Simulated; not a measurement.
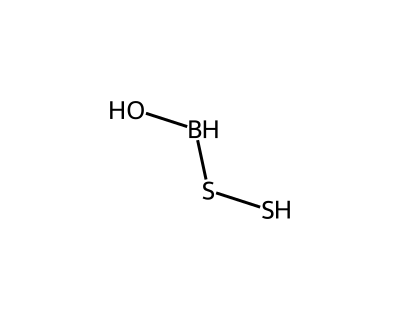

The geometry was computed by an optimisation with PBE0-D4/def2-TZVP. No frequency run is at hand to confirm it as a minimum. Properties computed with RKS PBE0-D4/def2-TZVP.

Computed properties:

The species is BH3OS2 (`OBSS`).
- dipole moment: 1.26 D
- dispersion correction: −12.6 kJ/mol

Timing: the PBE0-D4/def2-TZVP relaxation behind this (7 atoms in its input) took 31 s on 2 threads of Arm Neoverse V2. The host was shared, and the program was a development build.
